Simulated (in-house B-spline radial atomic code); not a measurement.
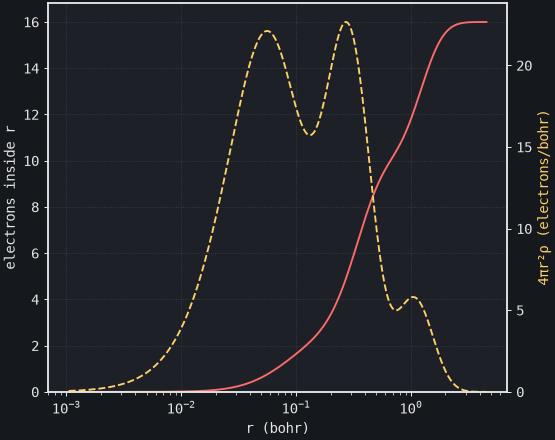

The potassium ion K³⁺ in the configuration [Ne] 3s2 3p4 (high spin). Theory: non-relativistic LDA (Slater, VWN5), spin-polarised, spherical fractional occupations, point nucleus, basis-set limit (computed with an in-house B-spline radial code).

The plot shows the number of electrons inside radius r (solid) and the radial density 4πr²ρ (dashed).

> Describe it and give its main numbers.

The count levels off at 16 electrons. Half of them lie within 0.432 bohr, 90 % within 1.52 bohr and 99 % within 2.38 bohr. The radial density has minima at 0.13 and 0.75 bohr, where the count stands at 2.2 and 10.4; these part the shells that the density resolves.

Timing: a run of the calculation behind this took 0.3 s of wall time on one thread (processor not recorded).
